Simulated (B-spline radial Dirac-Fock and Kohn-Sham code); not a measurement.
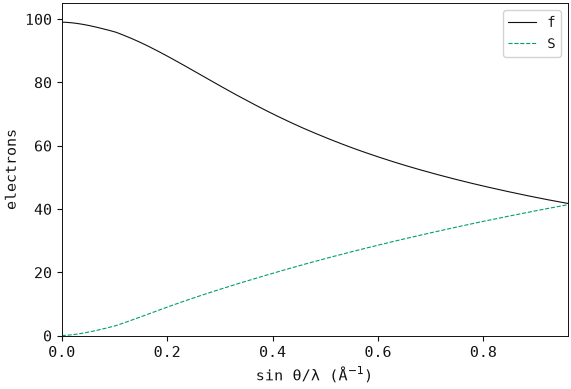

Figure. The X-ray form factor f and the incoherent scattering function S against sin θ/λ. It refers to Lr⁴⁺, configuration [Rn] 5f13. Method: the spherical Dirac–Fock density (average of configuration), S by Waller and Hartree (computed with a B-spline radial code).

f starts at 99, the number of electrons, falls to half near sin θ/λ = 0.75 Å⁻¹, and is 64.7 at sin θ/λ = 0.47 Å⁻¹ and 41.8 at sin θ/λ = 0.96 Å⁻¹. S rises from 0 to 23.0 at sin θ/λ = 0.47 Å⁻¹ and tends to 99. The initial fall is set by Σ⟨r²⟩ = 43.0 bohr².
